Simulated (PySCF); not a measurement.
System: C₈H₇Cl (SMILES CC#CC1=CCC(Cl)=C1).

Input file:

```
{"job": {"kind": "nmr", "xc": "PBE0", "basis": "pcSseg-1"}, "charge": 0, "multiplicity": 1}
C     -3.650540    -0.640391    -0.036248
C     -2.234451    -0.373997     0.062298
C     -1.057666    -0.138903     0.150293
C      0.326221     0.103390     0.241347
C      0.939571     1.225271     0.676194
C      2.419287     1.049202     0.606114
C      2.541292    -0.339783     0.065661
Cl     4.067005    -1.064985    -0.218176
C      1.333282    -0.879027    -0.141762
H     -4.176676    -0.177593     0.798641
H     -4.041379    -0.232302    -0.968548
H     -3.831506    -1.715027    -0.018553
H      0.466451     2.123647     1.025851
H      2.893038     1.144183     1.585646
H      2.891316     1.782696    -0.051226
H      1.107155    -1.857437    -0.521461
```

Run with:

```sh
OMP_NUM_THREADS=1 python probes_run.py task.json out
```

Geometry: GFN2-xTB.

Theory: PBE0/pcSseg-1, SCF density, gas phase, non-relativistic (PySCF 2.14.0).

> What can the converged electron density and electron localisation function tell about the bonding?

C–C (1.20 Å): ρ is about 2.7 e/Å³ halfway; the ELF peaks at about 0.85 between the atoms: a multiple bond.
C–Cl (1.71 Å): the density is about 1.5 e/Å³ at the midpoint; the ELF peaks at about 0.90 between the atoms, as expected for a covalent bond.
C–H (1.07 Å): the density is about 2.1 e/Å³ at the midpoint; the ELF climbs to about 1 towards the hydrogen, as it does in any bond to H: an ordinary covalent bond to hydrogen.
C–C (1.34 Å): ρ at the midpoint is about 2.3 e/Å³; the ELF peaks at about 0.95 between the atoms (a short, multiple covalent bond).

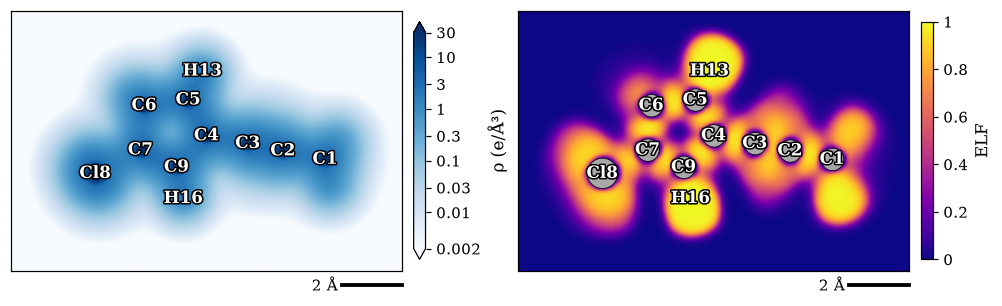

Computed electron density and electron localisation function on the plane of atoms C7, C9 and H16, in this order. Grey discs cover the atomic cores in the ELF map. 

Run time: the PBE0/pcSseg-1 NMR shielding run behind this (16 atoms in its input) took 38 s of wall time on one thread of Intel Xeon Platinum 8488C, with a peak memory of 0.85 GiB. The host was shared with other jobs.
